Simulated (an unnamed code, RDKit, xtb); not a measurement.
# C6H8S2: ranking a sample of isomers

A sample of isomers of C6H8S2 is drawn. Aim: find which of them has the lowest free energy at 298.15 K, then its properties. The sample is small against all isomers, and the most stable one of this formula need not be in it.

The funnel: GFN2-xTB relaxations, single points with a density functional, relaxations at B3LYP-D3(BJ)/def2-SVP, harmonic vibrations (at GFN2-xTB), and a last energy at a higher level. All values are calculated.

**1. Possible bonding patterns**

Isomers were taken from a list of plausible structures; this is a sample, not all of them. That gives 14 candidates.

```csv
label,SMILES,spin
c087,C=CC#CCSSC,singlet
c239,CC#CC1SCCS1,singlet
c250,C[C@H](S)c1ccsc1,singlet
c268,C#CC1(SC)CSC1,singlet
c292,C#C[C@H](S)C1CSC1,singlet
c422,C#C[C@H](C)SC(C)=S,singlet
c441,CC#CCC(=S)CS,singlet
c460,C#CC1SCCCS1,singlet
c566,Cc1cc(C)c(S)s1,singlet
c599,CSC1=C[C@@H]1C(C)=S,singlet
c600,C=C/C=C\SSC=C,singlet
c763,C=C1C[C@@H]1C(=S)SC,singlet
c951,C#C[C@@H]1CCSCS1,singlet
c993,C=C1CCC(=S)CS1,singlet
```

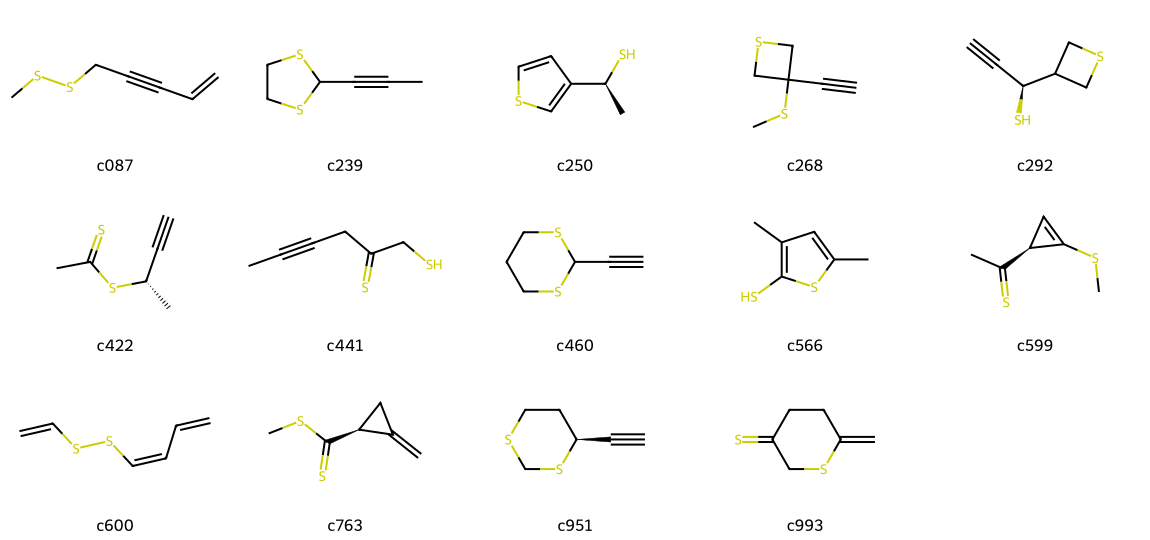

Structural formulas of the candidates.

Candidates are built by distance geometry, with a force field where one applies, in up to four conformers (letters a to d).

**2. Cheap relaxation of all starts**

All 33 starts are relaxed the same way. One of them, c239a (taken from a list of plausible isomers, embedded by distance geometry and MMFF94), in full:

start.xyz reads:

```xyz
16
c239a
C     -0.332646     2.518446     0.638558
C     -0.249732     1.059563     0.706079
C     -0.195475    -0.107978     0.751953
C     -0.129696    -1.625096     0.717174
C      0.136188    -3.173873    -1.468642
C     -1.227308    -2.610380    -1.482136
S      1.178434    -2.233483    -0.376863
S     -1.678916    -2.359861     0.244091
H      0.547531     2.951747     0.141129
H     -1.239234     2.861624     0.134752
H     -0.408370     2.940569     1.656687
H      0.205741    -1.961414     1.706692
H      0.112514    -4.241189    -1.178530
H      0.566148    -3.173870    -2.515324
H     -1.300968    -1.627233    -2.021786
H     -1.990361    -3.257128    -1.950429
```

On the command line:

```console
$ xtb start.xyz --gfn 2 --opt
```

The log of the run, cut to the lines that bear on the results:

```text
* xtb version 6.7.1
[...]
          :  # basis functions                  52          :
[...]
          :  # electrons                        44          :
[...]
          :  Hamiltonian                  GFN2-xTB          :
[...]
          :  net charge                          0          :
          :  unpaired electrons                  0          :
[...]
   *** convergence criteria satisfied after 12 iterations ***
[...]
   *** GEOMETRY OPTIMIZATION CONVERGED AFTER 18 ITERATIONS ***
[...]
   *** convergence criteria satisfied after 3 iterations ***
[...]
         ::                     SUMMARY                     ::
         :::::::::::::::::::::::::::::::::::::::::::::::::::::
         :: total energy             -23.350559024548 Eh    ::
         :: gradient norm              0.000800970678 Eh/a0 ::
         :: HOMO-LUMO gap              3.314106577362 eV    ::
         ::.................................................::
         :: SCC energy               -23.686445699394 Eh    ::
         :: -> isotropic ES            0.007013218046 Eh    ::
         :: -> anisotropic ES          0.001815789955 Eh    ::
         :: -> anisotropic XC          0.018940896924 Eh    ::
         :: -> dispersion             -0.013812286871 Eh    ::
         :: repulsion energy           0.335886674847 Eh    ::
         :: add. restraining           0.000000000000 Eh    ::
         :: total charge               0.000000000000 e     ::
         :::::::::::::::::::::::::::::::::::::::::::::::::::::
[...]
        22        2.0000           -0.3644427              -9.9170 (HOMO)
        23                         -0.2426516              -6.6029 (LUMO)
[...]
     #   Z          covCN         q      C6AA      α(0)
     1   6          3.753    -0.087    22.221     6.722
     2   6          1.961    -0.030    31.884     9.119
     3   6          2.076    -0.060    32.547     9.216
     4   6          3.839     0.096    18.978     6.197
     5   6          3.860    -0.001    20.553     6.447
     6   6          3.840     0.002    20.522     6.445
     7  16          2.209    -0.198   149.495    20.579
     8  16          2.246    -0.175   148.483    20.509
     9   1          0.925     0.060     2.194     2.316
    10   1          0.925     0.059     2.209     2.324
    11   1          0.925     0.059     2.211     2.325
    12   1          0.925     0.067     2.114     2.274
    13   1          0.925     0.054     2.272     2.357
    14   1          0.925     0.050     2.318     2.381
[...]
     #   Z sym  total        # sym  WBO       # sym  WBO       # sym  WBO
 ---------------------------------------------------------------------------
     1   6      3.996 --     2      1.071    11      0.963    10      0.962
                             9      0.962
     2   6      3.978 --     3      2.763     1      1.071
     3   6      3.975 --     2      2.763     4      1.077
     4   6      3.968 --     3      1.077     8      0.960    12      0.948
                             7      0.935
     5   6      3.982 --     6      1.020     7      0.985    13      0.977
                            14      0.970
     6   6      3.983 --     5      1.020     8      0.993    15      0.974
                            16      0.967
     7  16      2.091 --     5      0.985     4      0.935
     8  16      2.130 --     6      0.993     4      0.960
     9   1      0.996 --     1      0.962
[...]
molecular dipole:
                 x           y           z       tot (Debye)
 q only:       -0.204       0.622      -0.483
   full:       -0.286       0.775      -0.771       2.872
molecular quadrupole (traceless):
[...]
          | TOTAL ENERGY              -23.350559024548 Eh   |
          | GRADIENT NORM               0.000800970678 Eh/α |
          | HOMO-LUMO GAP               3.314106577362 eV   |
           -------------------------------------------------
[...]
```

Hardware: 4 threads of Arm Neoverse V1, shared host.

**3. What the search left**

33 of the 33 relaxations converged; 3 ended on a minimum already found. 30 distinct structures remain, the lowest 22 here:

```csv
label,start,SMILES after,spin,energy (kcal/mol)
c566a,drawn,Cc1cc(C)c(S)s1,singlet,0.0
c250a,drawn,C[C@H](S)c1ccsc1,singlet,4.5
c250b,drawn,C[C@H](S)c1ccsc1,singlet,4.6
c993a,drawn,C=C1CCC(=S)CS1,singlet,19.5
c239a,drawn,CC#CC1SCCS1,singlet,33.3
c951a,drawn,C#C[C@@H]1CCSCS1,singlet,40.8
c763a,drawn,C=C1C[C@@H]1C(=S)SC,singlet,41.6
c460a,drawn,C#CC1SCCCS1,singlet,42.2
c600a,drawn,C=C/C=C\SSC=C,singlet,42.3
c460b,drawn,C#CC1SCCCS1,singlet,43.2
c087a,drawn,C=CC#CCSSC,singlet,43.8
c951b,drawn,C#C[C@@H]1CCSCS1,singlet,43.9
c087b,drawn,C=CC#CCSSC,singlet,45.3
c441a,drawn,CC#CCC(=S)CS,singlet,46.0
c763b,drawn,C=C1C[C@@H]1C(=S)SC,singlet,46.2
c441c,drawn,CC#CCC(=S)CS,singlet,46.2
c763c,drawn,C=C1C[C@@H]1C(=S)SC,singlet,46.2
c441d,drawn,CC#CCC(=S)CS,singlet,46.5
c422c,drawn,C#C[C@H](C)SC(C)=S,singlet,46.9
c422a,drawn,C#C[C@H](C)SC(C)=S,singlet,47.3
c441b,drawn,CC#CCC(=S)CS,singlet,48.3
c292a,drawn,C#C[C@H](S)C1CSC1,singlet,48.7
```

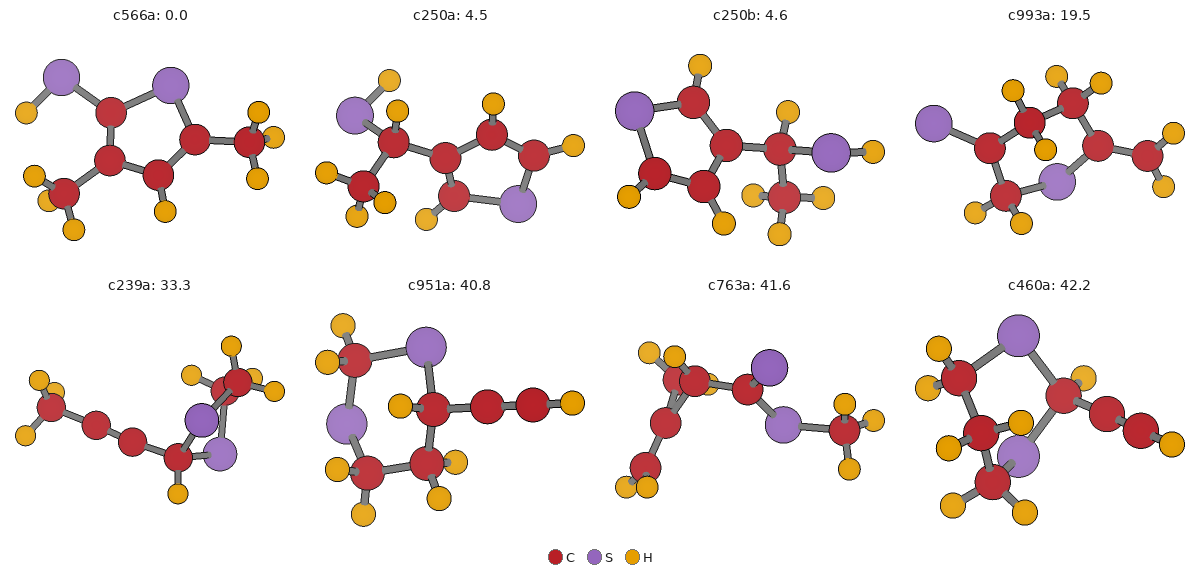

The 8 lowest minima that did not fall apart, with their GFN2-xTB energies in kcal/mol.

**4. Second filter: single points**

A choice of the minima (the low ones first, few conformers of a pattern, up to a cap) and the lowest that fell apart get a single point at r2SCAN-D4/def2-SVP on the tight-binding geometry, and one at HF/STO-3G for comparison. The lowest singlets are also tried as triplets at the same geometry (label ending in t). The first, c566a:

input.yaml reads:

```yaml
basis:
  gaussian:
    orbitals: def2-SVP
crystal:
  periodic: [false, false, false]
  atoms:
    - {symbol: C, position_ang: [-2.423107, -1.532476, -2.247965]}
    - {symbol: C, position_ang: [-1.355005, -1.427751, -1.219525]}
    - {symbol: C, position_ang: [-0.795373, -0.313357, -0.685642]}
    - {symbol: C, position_ang: [0.211075, -0.563876, 0.284049]}
    - {symbol: C, position_ang: [0.961002, 0.512514, 1.001219]}
    - {symbol: C, position_ang: [0.394135, -1.903957, 0.466826]}
    - {symbol: S, position_ang: [1.511377, -2.729919, 1.546295]}
    - {symbol: S, position_ang: [-0.650285, -2.863209, -0.534078]}
    - {symbol: H, position_ang: [-2.736154, -0.538394, -2.557634]}
    - {symbol: H, position_ang: [-2.065200, -2.077228, -3.121245]}
    - {symbol: H, position_ang: [-3.286915, -2.066843, -1.853066]}
    - {symbol: H, position_ang: [-1.086162, 0.682815, -0.970224]}
    - {symbol: H, position_ang: [0.627336, 1.486647, 0.654780]}
    - {symbol: H, position_ang: [2.032908, 0.431386, 0.816217]}
    - {symbol: H, position_ang: [0.792192, 0.455383, 2.077421]}
    - {symbol: H, position_ang: [2.024073, -1.615017, 2.061330]}
hamiltonian:
  xc: {name: r2SCAN}
  dispersion: d4
scf:
  lower_state_search: "off"
```

On the command line:

```console
$ dft run input.yaml --threads 4 --pin off --max-ram 7830MiB --events-out events.jsonl --progress --plain --runs-dir runs
```

The log of the run, cut to the lines that bear on the results:

```text
Warning: RAYON_NUM_THREADS=4 ignored (pool sized by the plan → 4); use --threads N
Functional definition: r2SCAN
  name "r2SCAN"
[...]
1822 factors; their error is unknown
[...]
mean field -28006.44786189 eV, -1029.2179754721 hartree, gradient 8.2e-6 eV, S^2 0.000000; 0 other end points of the search recorded, 0 dependent functions left out
reference -28006.44787276 eV, -1029.2179758717 hartree; 38, 38 occupied and 122, 122 virtual orbitals, 1822 factors
Total energy: -28006.58379226 eV, -1029.2229708213 hartree
Checks for a lower state left out: stability, starts, cluster_reference, orbital_swaps, neighbouring_geometries, increment
```

Wall time 2.4 s (4 threads of Arm Neoverse V1, shared host); peak memory 0.23 GiB.

Relative energies in kcal/mol, each column from its lowest structure that stays in one piece:

| label | SMILES | spin | GFN2-xTB | HF/STO-3G | r2SCAN-D4/def2-SVP |
| --- | --- | --- | --- | --- | --- |
| c566a | Cc1cc(C)c(S)s1 | singlet | 0.0 | 0.0 | 0.0 |
| c250b | C[C@H](S)c1ccsc1 | singlet | 4.6 | 10.5 | 3.4 |
| c250a | C[C@H](S)c1ccsc1 | singlet | 4.5 | 11.1 | 3.8 |
| c993a | C=C1CCC(=S)CS1 | singlet | 19.5 | 29.3 | 19.7 |
| c566at | Cc1cc(C)c(S)s1 | triplet | – | – | 74.1 |
| c250bt | C[C@H](S)c1ccsc1 | triplet | – | – | 91.1 |

**5. Third filter: density-functional geometries**

3 candidates are relaxed at B3LYP-D3(BJ)/def2-SVP (chosen among the lowest in one piece, one conformer a pattern). The first, c566a:

input.yaml, as its differences from that of step 4:

```diff
@@ -1,4 +1 @@
-basis:
-  gaussian:
-    orbitals: def2-SVP
 crystal:
@@ -22,6 +19,11 @@
     - {symbol: H, position_ang: [2.024073, -1.615017, 2.061330]}
+basis:
+  gaussian:
+    orbitals: def2-SVP
+relax:
+  f_tol: 0.006
+scf:
+  lower_state_search: off
 hamiltonian:
-  xc: {name: r2SCAN}
-  dispersion: d4
-scf:
-  lower_state_search: "off"
+  xc: {name: B3LYP}
+  dispersion: d3bj
```

On the command line:

```console
$ dft run input.yaml --threads 4 --pin off --max-ram 7830MiB --events-out events.jsonl --progress --plain --runs-dir runs
```

The log of the run, cut to the lines that bear on the results:

```text
Warning: RAYON_NUM_THREADS=4 ignored (pool sized by the plan → 4); use --threads N
[...]
Functional definition: B3LYP
  name "B3LYP"
[...]
1797 factors; integrals over basis functions are off by at most 3.2e-4 eV
[...]
mean field -28012.45876309 eV, -1029.4388720170 hartree, gradient 2.6e-6 eV, S^2 0.000000; 0 other end points of the search recorded, 0 dependent functions left out
[...]
reference -28012.45903356 eV, -1029.4388819567 hartree; 38, 38 occupied and 122, 122 virtual orbitals, 1797 factors
relax step   1: F+E_penalty+E_count = -28013.35916458 eV  Δ(F+E_penalty+E_count) = +0.000e0 eV  max|allowed force component| = 5.826e-1 eV/Å  Δτ_max = 0.0000 Å  (17 SCF iters, accepted)
[...]
relax step  11: F+E_penalty+E_count = -28013.45731375 eV  Δ(F+E_penalty+E_count) = +3.767e-3 eV  max|allowed force component| = 9.018e-1 eV/Å  Δτ_max = 0.1959 Å  (21 SCF iters, rejected (line search))
[...]
Atom 7 at    -0.401358    -2.790543    -0.636886 Å, force    -0.000009     0.001511     0.000681 eV/Å
Atom 8 at    -2.911621    -0.605050    -2.364986 Å, force     0.000031     0.000028     0.000064 eV/Å
Atom 9 at    -2.172798    -2.062262    -3.074776 Å, force    -0.000104     0.000018    -0.000080 eV/Å
Atom 10 at    -3.271263    -2.212860    -1.687774 Å, force     0.000021     0.000051     0.000026 eV/Å
Atom 11 at    -1.251885     0.720388    -0.876017 Å, force    -0.000528    -0.000272     0.000183 eV/Å
Atom 12 at     1.408282     1.409984     0.186591 Å, force     0.000149     0.000140     0.000062 eV/Å
Atom 13 at     1.821487     0.320926     1.538496 Å, force     0.000197    -0.000182    -0.000036 eV/Å
Atom 14 at     0.296002     1.249235     1.558807 Å, force    -0.000573     0.000147     0.000224 eV/Å
Atom 15 at     1.323812    -2.827582     2.353042 Å, force     0.000476     0.000138    -0.000725 eV/Å
Dipole moment:    -0.324760     0.195176    -0.003882 e Å
Checks for a lower state left out: stability, starts, cluster_reference, orbital_swaps, neighbouring_geometries, increment
```

Run time: 1.9 min. Hardware: 4 threads of Arm Neoverse V1, shared host; peak memory 0.47 GiB.

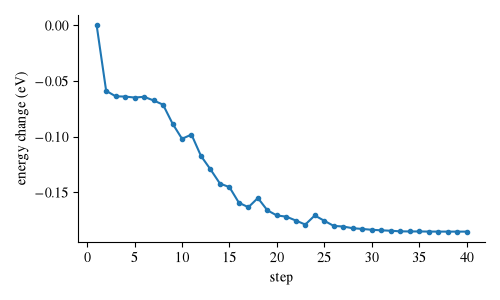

Energy along the run, all evaluated steps.

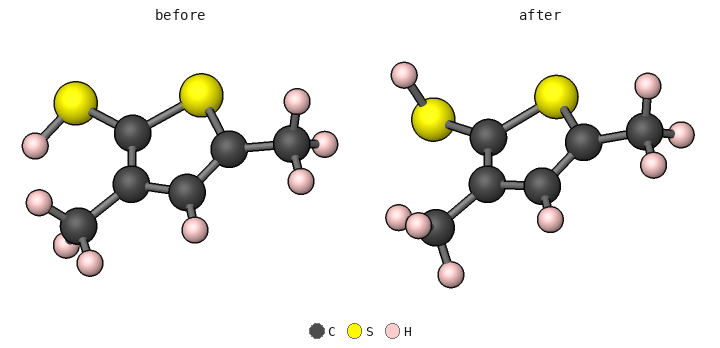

Before and after, at one scale.

After the run. Bond lengths: C1–C2 1.497 Å, C2–C3 1.373 Å, C3–C4 1.434 Å, C4–C5 1.500 Å, C4–C6 1.381 Å, C6–S7 1.768 Å, C2–S8 1.740 Å, C6–S8 1.751 Å, C1–H9 1.100 Å, C1–H10 1.102 Å, C1–H11 1.103 Å, C3–H12 1.092 Å, C5–H13 1.103 Å, C5–H14 1.098 Å, C5–H15 1.103 Å, S7–H16 1.358 Å. Some angles: C1–C2–C3 128.2°, C1–C2–S8 121.3°, C3–C2–S8 110.5°, C2–C3–C4 114.6°, C3–C4–C5 123.4°, C3–C4–C6 111.4°, C5–C4–C6 125.1°, C4–C6–S7 128.0°, C4–C6–S8 111.6°, S7–C6–S8 120.3°.

**6. After refinement**

```csv
label,spin,r2SCAN-D4/def2-SVP (kcal/mol),"B3LYP-D3(BJ)/def2-SVP, relaxed (kcal/mol)",time
c566a,singlet,0.0,0.0,1.9 min
c250b,singlet,3.4,5.5,38 s
c993a,singlet,19.7,19.5,30 s
```

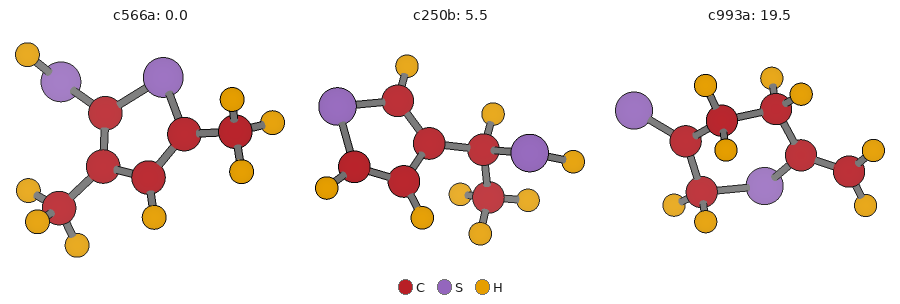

The relaxed structures, with energies at B3LYP-D3(BJ)/def2-SVP in kcal/mol.

**7. Harmonic analysis of the finalists**

The lowest few in one piece go on as finalists. In this search the thermal terms come from GFN2-xTB at its own nearest minimum. The first, c566a:

start.xyz reads:

```xyz
16
c566a
C     -2.477082    -1.587132    -2.127610
C     -1.319431    -1.420938    -1.192575
C     -0.822272    -0.259207    -0.654542
C      0.300279    -0.439723     0.219656
C      0.996798     0.691830     0.915161
C      0.640732    -1.773491     0.335808
S      1.996214    -2.476858     1.226363
S     -0.401358    -2.790543    -0.636886
H     -2.911621    -0.605050    -2.364986
H     -2.172798    -2.062262    -3.074776
H     -3.271263    -2.212860    -1.687774
H     -1.251885     0.720388    -0.876017
H      1.408282     1.409984     0.186591
H      1.821487     0.320926     1.538496
H      0.296002     1.249235     1.558807
H      1.323812    -2.827582     2.353042
```

On the command line:

```console
$ xtb start.xyz --gfn 2 --ohess tight
```

The log of the run, cut to the lines that bear on the results:

```text
* xtb version 6.7.1
[...]
          :  # basis functions                  52          :
[...]
          :  # electrons                        44          :
[...]
          :  Hamiltonian                  GFN2-xTB          :
[...]
          :  net charge                          0          :
          :  unpaired electrons                  0          :
[...]
   *** convergence criteria satisfied after 12 iterations ***
[...]
   *** GEOMETRY OPTIMIZATION CONVERGED AFTER 38 ITERATIONS ***
[...]
   *** convergence criteria satisfied after 3 iterations ***
[...]
         ::                     SUMMARY                     ::
         :::::::::::::::::::::::::::::::::::::::::::::::::::::
         :: total energy             -23.405050103838 Eh    ::
         :: gradient norm              0.000224671019 Eh/a0 ::
         :: HOMO-LUMO gap              3.219881308891 eV    ::
         ::.................................................::
         :: SCC energy               -23.716359307776 Eh    ::
         :: -> isotropic ES            0.005381773540 Eh    ::
         :: -> anisotropic ES          0.001965174868 Eh    ::
         :: -> anisotropic XC          0.011397028180 Eh    ::
         :: -> dispersion             -0.014538651015 Eh    ::
         :: repulsion energy           0.311309203938 Eh    ::
         :: add. restraining           0.000000000000 Eh    ::
         :: total charge               0.000000000000 e     ::
         :::::::::::::::::::::::::::::::::::::::::::::::::::::
[...]
        22        2.0000           -0.3603287              -9.8050 (HOMO)
        23                         -0.2420003              -6.5852 (LUMO)
[...]
molecular dipole:
                 x           y           z       tot (Debye)
 q only:       -0.413       0.073      -0.327
   full:       -0.613       0.251      -0.502       2.112
molecular quadrupole (traceless):
[...]
          | TOTAL ENERGY              -23.405050103838 Eh   |
          | TOTAL ENTHALPY            -23.276116298491 Eh   |
          | TOTAL FREE ENERGY         -23.322555808183 Eh   |
          | GRADIENT NORM               0.000224707995 Eh/α |
[...]
```

**8. Zero-point energy and free-energy terms**

As xtb prints them, at 298.15 K, with its own treatment of low modes:

```csv
label,SMILES,spin,lowest mode (cm⁻¹),zero-point (kcal/mol),G − E (kcal/mol)
c566a,Cc1cc(C)c(S)s1,singlet,42,74.1,51.8
c250b,C[C@H](S)c1ccsc1,singlet,38,74.6,53.0
c993a,C=C1CCC(=S)CS1,singlet,57,76.8,55.6
```

**9. The final energy**

Single points at CCSD(T)/def2-SVP + MP2/def2-TZVPP - MP2/def2-SVP on the refined geometries decide the order.

c566a, CCSD(T)/def2-SVP:

input.yaml reads:

```yaml
basis:
  gaussian:
    orbitals: def2-SVP
crystal:
  periodic: [false, false, false]
  atoms:
    - {symbol: C, position_ang: [-2.477082, -1.587132, -2.127610]}
    - {symbol: C, position_ang: [-1.319431, -1.420938, -1.192575]}
    - {symbol: C, position_ang: [-0.822272, -0.259207, -0.654542]}
    - {symbol: C, position_ang: [0.300279, -0.439723, 0.219656]}
    - {symbol: C, position_ang: [0.996798, 0.691830, 0.915161]}
    - {symbol: C, position_ang: [0.640732, -1.773491, 0.335808]}
    - {symbol: S, position_ang: [1.996214, -2.476858, 1.226363]}
    - {symbol: S, position_ang: [-0.401358, -2.790543, -0.636886]}
    - {symbol: H, position_ang: [-2.911621, -0.605050, -2.364986]}
    - {symbol: H, position_ang: [-2.172798, -2.062262, -3.074776]}
    - {symbol: H, position_ang: [-3.271263, -2.212860, -1.687774]}
    - {symbol: H, position_ang: [-1.251885, 0.720388, -0.876017]}
    - {symbol: H, position_ang: [1.408282, 1.409984, 0.186591]}
    - {symbol: H, position_ang: [1.821487, 0.320926, 1.538496]}
    - {symbol: H, position_ang: [0.296002, 1.249235, 1.558807]}
    - {symbol: H, position_ang: [1.323812, -2.827582, 2.353042]}
correlation:
  method: ccsd_t
  frozen_orbitals: {H: 0, S: 5, C: 1}
```

On the command line:

```console
$ dft run input.yaml --threads 4 --pin off --max-ram 7830MiB --events-out events.jsonl --progress --plain --runs-dir runs
```

The log of the run, cut to the lines that bear on the results:

```text
Warning: RAYON_NUM_THREADS=4 ignored (pool sized by the plan → 4); use --threads N
Functional definition: HF
  name "HF"
[...]
1612 factors; integrals over basis functions are off by at most 1.3e-3 eV
[...]
mean field -27932.21194544 eV, -1026.4898558618 hartree, gradient 1.9e-6 eV, S^2 0.000000; 0 other end points of the search recorded, 0 dependent functions left out; unrestricted orbitals would lower it
16 core orbitals not correlated: weight in the atoms' cores, before any rotation towards them, 1.000 or more for the frozen orbitals, at most 0.000 for the correlated occupied ones
reference -27932.21194544 eV, -1026.4898558618 hartree; 22, 22 occupied and 122, 122 virtual orbitals, 1612 factors
second order -29.35742640 eV of doubles, -0.00000000 eV of singles
cycle   1  -30.07937049 eV  change   -7.2e-1 eV  update   1.4e-1
[...]
cycle  10  -31.14412630 eV  change    3.3e-5 eV  update   2.3e-5
perturbative correction -1.28104636 eV, -0.0470775853 hartree
Total energy: -27964.63711810 eV, -1027.6814589783 hartree
```

Run time: 46 s. Hardware: 4 threads of Arm Neoverse V1, shared host; peak memory 1.6 GiB.

(Part 1 of 2 ends here.)
